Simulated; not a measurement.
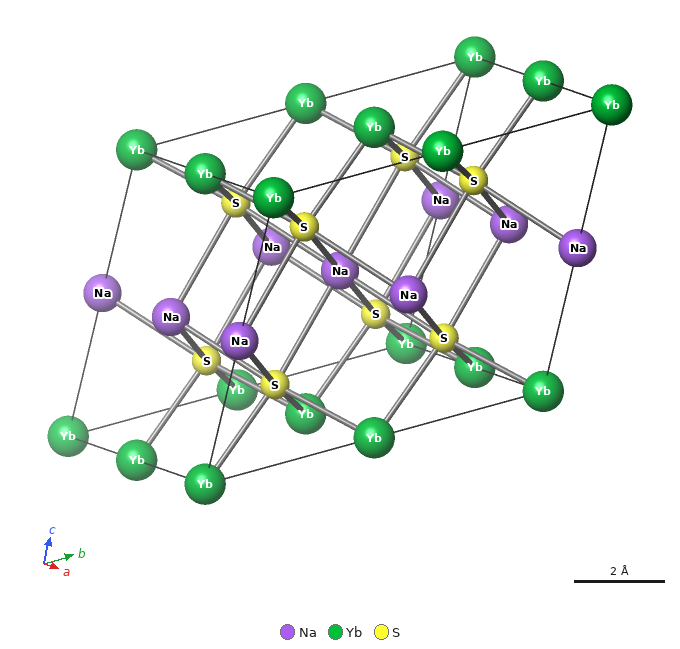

Figure 1. The structure (ball-and-stick view of the cell of the calculation, seen slightly off an axis). An atom can appear more than once, as a periodic image. Near neighbours in the periodic cell (some may lie outside the picture): Na has 6 S at 2.93 Å; Yb has 6 S at 2.73 Å; S has 3 Na at 2.93 Å and 3 Yb at 2.73 Å.

**NaYbS2: single-point calculation (part 1 of 4)**

- system: NaYbS2 (R-3m, 16 atoms in the cell)
- method: DFT PBE+U, scalar-relativistic, plane waves, PAW, Ueff = 4 eV on Yb f, spin-polarised

The structure was built on a prototype by a generator; it need not be a known phase. It belongs to a series of runs on one base structure; here: all 4 sites taken by Yb. Figures and captions count atoms from 1; the log counts them from 0 in places.

## Input
```yaml
crystal:
  lattice:
    - [3.9737975204, -6.8828192043, 1.6e-09]
    - [-3.9737975204, -6.8828192043, 1.6e-09]
    - [0.0, -4.5885461378, -6.5972740732]
  atoms:
    - { symbol: Na, position: [0.0, 0.0, 0.5] }
    - { symbol: Na, position: [0.5, 0.0, 0.5] }
    - { symbol: Na, position: [0.0, 0.5, 0.5] }
    - { symbol: Na, position: [0.5, 0.5, 0.5] }
    - { symbol: Yb, position: [0.5, 0.5, 0.0], spin: 0.8 }
    - { symbol: Yb, position: [0.0, 0.5, 0.0], spin: 0.8 }
    - { symbol: Yb, position: [0.5, 0.0, 0.0], spin: 0.8 }
    - { symbol: Yb, position: [0.0, 0.0, 1.0], spin: 0.8 }
    - { symbol: S, position: [0.7588491774, 0.7588491774, 0.2234524677] }
    - { symbol: S, position: [0.2588491774, 0.7588491774, 0.2234524677] }
    - { symbol: S, position: [0.7588491774, 0.2588491774, 0.2234524677] }
    - { symbol: S, position: [0.2588491774, 0.2588491774, 0.2234524677] }
    - { symbol: S, position: [0.2411508226, 0.2411508226, 0.7765475323] }
    - { symbol: S, position: [0.7411508226, 0.2411508226, 0.7765475323] }
    - { symbol: S, position: [0.2411508226, 0.7411508226, 0.7765475323] }
    - { symbol: S, position: [0.7411508226, 0.7411508226, 0.7765475323] }
basis:
  ecutwfc: 420
kpoints:
  mp_grid: { grid: [3, 3, 4] }
hamiltonian:
  xc: pbe
  hubbard: { sites: [{ species: Yb, l: f, u_eff: 4.0 }] }
scf:
  occupations: { method: gaussian, width: 0.05 }
  lower_state_search: "off"
output:
  forces: true
  stress: true
  eigenvalues: true
  populations: true
  hubbard: { sites: [{ species: Yb, l: f }] }
magnetization:
  spin_polarized: true
checkpoint:
  read: start.run
  write: ck
  compress: false
  write_wavefunctions: false
  write_every: 100000
```

Machine: 8 threads of AMD EPYC (Zen 3), 32 GiB of memory available, shared host.

Run as:
```bash
dft run input.yaml --threads 8 --pin off --max-ram 14336MiB --backend cpu --events-out ev --progress --plain --runs-dir out
```

## Output
```
Warning: crystal.symmetry: narrowed to the stabiliser of the k-point mesh — unitary ops 48 → 16; excluded 32 operations that carry a point of the 3×3×4 mesh (shift [0, 0, 0]) off the mesh (the run samples exactly the mesh kpoints.mp_grid names, as under crystal.symmetry.detect: false, and its converged state has the mesh's symmetry, not the crystal's; ε∞, the Born charges and the force constants of a linear response (`dielectric:` by the response, `phonons.method: dfpt`) are averaged over those of the crystal's operations that the state keeps within a tolerance, where `mesh_tensors`, `unaveraged_element` or `gamma_mean_max_change_ev_ang2` stands beside them; a row that `dielectric.field_direction` solves alone is averaged likewise, with nothing beside; a Γ-centred mesh of equal divisions is mapped onto itself by every operation and keeps the whole group, as does a half-shifted one under kpoints.further_shifts: images)
Na: projections on atomic orbitals take those of the free atom [He] 2s2 2p6 3s1, of charge +0.00 (hamiltonian.pseudopotentials.projection_atoms); the dataset's partial waves leave at most 1.8e-8 of an orbital's norm unspanned inside its sphere
Yb: projections on atomic orbitals take those of the free atom [Kr 4d10] 4f14 5s2 5p6 5d0 6s2, of charge +0.00 (hamiltonian.pseudopotentials.projection_atoms); the dataset's partial waves leave at most 1.5e-4 of an orbital's norm unspanned inside its sphere
S: projections on atomic orbitals take those of the free atom [Ne] 3s2 3p4, of charge +0.00 (hamiltonian.pseudopotentials.projection_atoms); the dataset's partial waves leave at most 1.6e-7 of an orbital's norm unspanned inside its sphere
Engine: dft, x86_64-unknown-linux-gnu
Pseudopotentials: kind: paw
Pseudopotential: Na, paw, valence charge 9, recommended cutoff 420 eV (normal), Na.paw
Pseudopotential: Yb, paw, valence charge 24, recommended cutoff 420 eV (normal), Yb.paw
Pseudopotential: S, paw, valence charge 6, recommended cutoff 420 eV (normal), S.paw
Functional definition: PBE
  parameter kappa = 0.804
  parameter beta = 0.06672455060314922
  exchange = pbe_x(kappa = kappa, mu = beta*pi^2/3)
  correlation = pbe_c(beta = beta)
Crystal: 16 atoms, lattice volume = 360.883 Å³
Basis set: ecut = 420 eV, 7037 PW (Γ), exchange–correlation on 108×108×108 points (8 copies of the dense FFT grid, shifted against one another)
Bands: 110, of which v1, the nominal top of the filled ones, is band 90 counted from 1 (89 counted from 0)
Symmetry: 16 space group operations
k-points: 14 of 36
Non-local potential: Na, projectors of the file, l = 0: 3, l = 1: 2, l = 2: 1
Non-local potential: Yb, projectors of the file, l = 0: 3, l = 1: 2, l = 2: 2, l = 3: 3
Non-local potential: S, projectors of the file, l = 0: 2, l = 1: 2, l = 2: 2
PAW form: soft (Blöchl's): semilocal exchange-correlation on the pseudo side does not see the compensation charge
PAW one-centre angular grid: Na, 110 points (default); XC on 64 Gauss nodes
PAW one-centre angular grid: Yb, 590 points (default); XC on 64 Gauss nodes
PAW one-centre angular grid: S, 110 points (default); XC on 64 Gauss nodes
Initial density: read from a saved state, or passed on in memory by an earlier SCF of this step, an earlier step, the calling program or the single point that the run made first
Stability of the state it starts from, as read at its close in the collinear treatment: not read negative (Ritz values of 1 − χ₀K, real part plus size of imaginary part, from 0.64 to 0.71, by its mixing steps under the symmetry group of the SCF that read it); its run was given moments
Starting moments: Σ|m| = 3.2 μB on 4 of 16 sites; this step starts from the density that it was given
Initial wavefunctions: pseudopotential atomic-orbital guess
Functional: x = pbe(κ = 0.804, μ = 0.2195149727645171), c = pbe(β = 0.06672455060314922)
iter 1 solved again at ethr=3.93e-4 eV; its pass at ethr=3.10e-3 eV (dr2=7.08e-1 eV) is discarded
```

Timing: the PBE+U single point behind this (16 atoms in its input) took 71 s (wall time) on 8 threads of AMD EPYC 7R43 (Zen 3). The machine was shared, so the time is rough. The program was a development build.
